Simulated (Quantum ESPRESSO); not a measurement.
# Energy and gap at +3 % biaxial strain: honeycomb CdO, 1 layer

**Set-up.** Quantum ESPRESSO 7.5 driven by ASE, PBE, GBRV ultrasoft, ESM (bc1); atomic heights clamped; cell area 11.640 Å² at zero strain.

| strain (%) | energy (meV a cell) | gap on the mesh (eV) |
| --- | --- | --- |
| −3 | 101.37 | 0.705 |
| −1.5 | 28.33 | 0.748 |
| 0 | 0.00 | 0.775 |
| +1.5 | 9.70 | 0.786 |

To predict: What are energy and gap at +3 %, and how stiff is the sheet?

**Worked estimate.** About zero, E'' = (28.33 + 9.70 − 2 × 0.00)/1.5² = 16.90 meV per %² and E' = (9.70 − 28.33)/3 = −6.21 meV per %. With E = A K ε², where K = (C11 + C22)/2 + C12 (C11 + C12 for a hexagonal sheet), K = 16.90 × 10/(2 × 11.640) × 16.02 = 116 N/m. The parabola gives E(+3 %) = 0.00 + 3 × (−6.21) + 4.5 × 16.90 = 57.4 meV. Continuing the last slope, the gap is 2 × 0.786 − 0.775 = 0.797 eV.

**The withheld run.** E = 51.8 meV and the gap 0.783 eV. The parabola misses by +5.6 meV, too high, since bonds soften under tension. The gap's line misses by +0.014 eV.

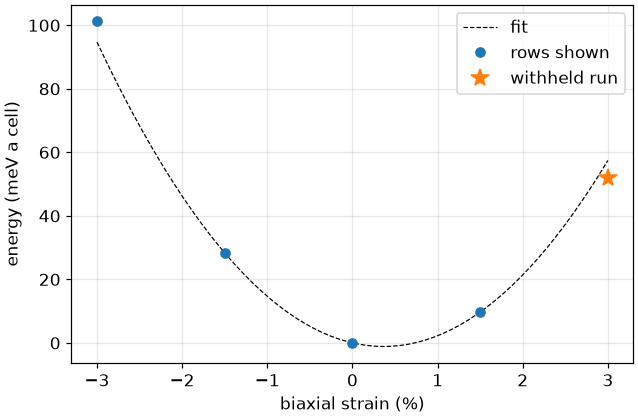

The rows shown, the fit and the withheld run.

**Limits.** Clamped heights stiffen sheets with several planes. Semilocal gap, no spin-orbit coupling.

Run time: 98 s on 2 MPI ranks of Intel Xeon 6975P-C (Granite Rapids), shared host (Quantum ESPRESSO, whole script of 5 runs, PBE, CdO, k-mesh 12×12×1, cutoff 40 Ry).
